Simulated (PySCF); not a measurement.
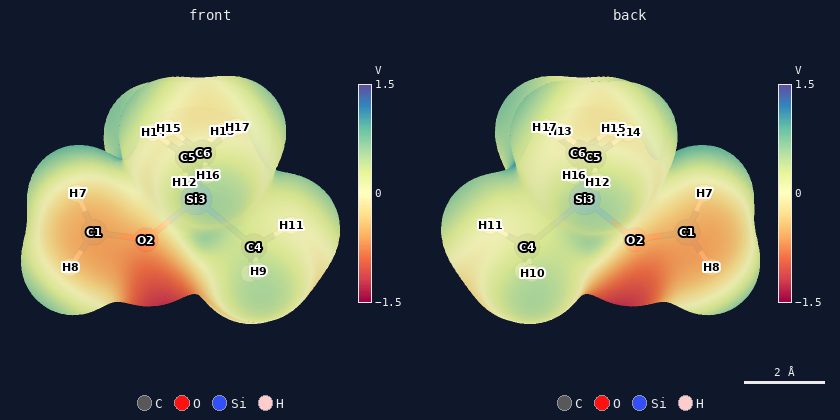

*C4H11OSi (SMILES [CH2]O[Si](C)(C)C) (doublet). The electrostatic potential painted on the density surface at 0.002 e/bohr³, seen from the front and from behind; red is negative and blue positive.*

Geometry: GFN2-xTB.

All numbers below come from PySCF, UKS B3LYP, pcH-1 on C H O Si, non-relativistic, mean-field spin-orbit, GIAO.

Input

```
{"job": {"kind": "epr", "basis": "pcH-1"}, "charge": 0, "multiplicity": 2}
C      2.373935     0.539121    -0.825920
O      1.234530    -0.156203    -0.908045
Si    -0.170685    -0.136170    -0.049302
C     -1.184059    -1.479840    -0.923489
C      0.153057    -0.552934     1.786685
C     -1.004244     1.579741    -0.149629
H      2.504421     1.294652    -0.076157
H      3.132185     0.303897    -1.545252
H     -1.339545    -1.243154    -1.970991
H     -0.691053    -2.445267    -0.875043
H     -2.159409    -1.584216    -0.460607
H      0.632252    -1.522625     1.891005
H     -0.767498    -0.579213     2.360908
H      0.805485     0.182882     2.249968
H     -0.372977     2.352068     0.282377
H     -1.203850     1.862831    -1.179565
H     -1.949543     1.596459     0.383147
```

Run with:

```sh
OMP_NUM_THREADS=1 python probes_run.py task.json out
```

**Where is the surface potential most negative and most positive?**

The most negative region (about −1.2 V) lies over O2, the most positive (about +1.2 V) over Si3. O2 is a likely acceptor of a hydrogen bond.

Run time: the PySCF run behind this (17 atoms in its input) needed 59 s of wall time on one thread of Arm Neoverse V2, with a peak memory of 1 GiB. The host was shared with other jobs.
